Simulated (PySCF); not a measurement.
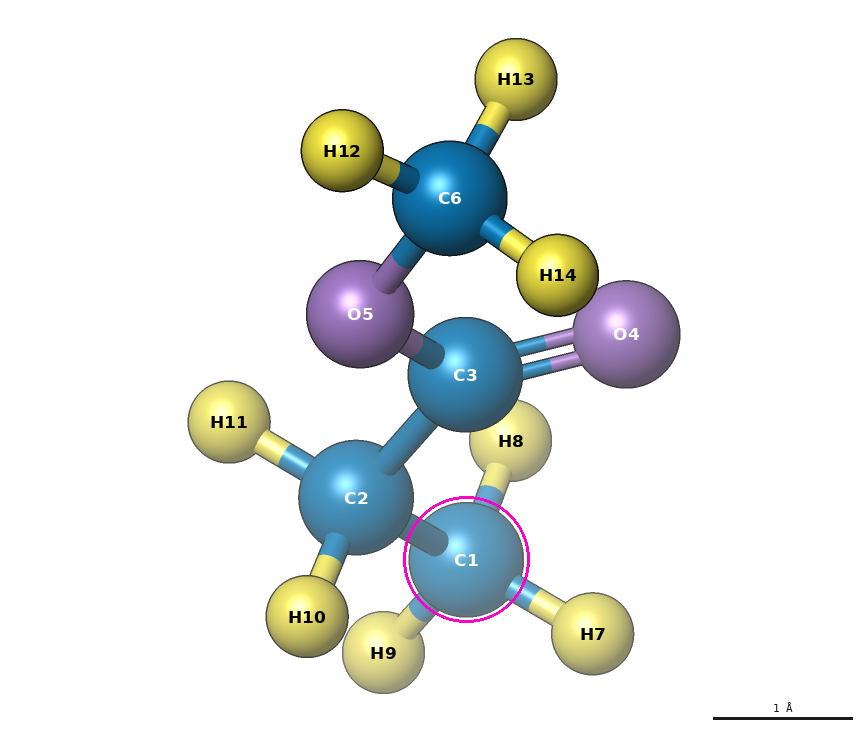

Orthographic view. Atoms fade into the background with distance from the viewer. The computed structure is the end point of a PBE0-D3(BJ)/def2-SVP optimisation. No frequency run is at hand to confirm it as a minimum.

Q: Name the neighbours of the circled atom.

A: The circled atom is C1; it is bonded to C2, H7, H8, H9.

Q: Of C2 and C3, which is nearer the viewer?

A: C3; the bond to C2 points away from the viewer, so it looks shorter than its 1.51 Å.

Q: What is the shortest path along bonds from the circled atom to H13?

A: C1–C2–C3–O5–C6–H13, 5 bonds; through space the two are 5.01 Å apart.

Q: Which two atoms are farthest apart in space?

A: H9 and H12, 6.53 Å.

The PBE0-D3(BJ)/def2-SVP geometry optimisation behind this (14 atoms in its input) needed 59 s (wall time) on one thread (processor not recorded).
